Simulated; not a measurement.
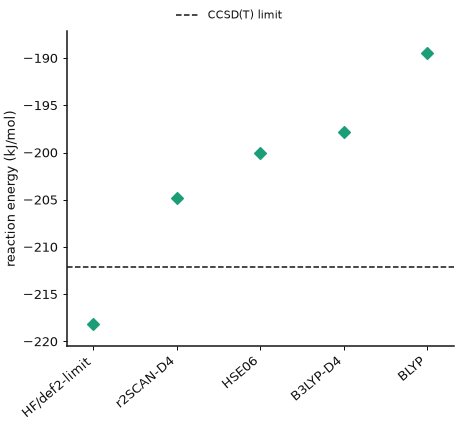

Electronic reaction energy of CH₆FNOSi (C[Si](N)(O)F) + CH₄AlF (F[CH2][AlH2]) → SiNH₃OF₂ (N[Si](O)(F)F) + C₂H₇Al (C[CH2][AlH2]) (SMILES in brackets) at several levels (functionals in def2-TZVPP unless a basis is named), isolated molecules at PBE0-D4 triple-zeta geometries, minima by their frequencies, no zero-point or thermal terms. The line is frozen-core CCSD(T) at the basis limit (MP2 extrapolated from triple and quadruple zeta, plus CCSD(T) less MP2 in a smaller set). No dispersion term is added to HSE06 and BLYP.

What do zero-point energy and temperature add?

Zero-point change 5.5 kJ/mol; at 298.15 K and 1 bar the CCSD(T) limit plus thermal terms gives an enthalpy of reaction of −207.9 and a free energy of −206.0 kJ/mol (harmonic PBE0-D4 modes, ideal gas).

What range do the values span, the line included?

From −218.2 kJ/mol (HF/def2-limit) to −189.5 kJ/mol (BLYP).
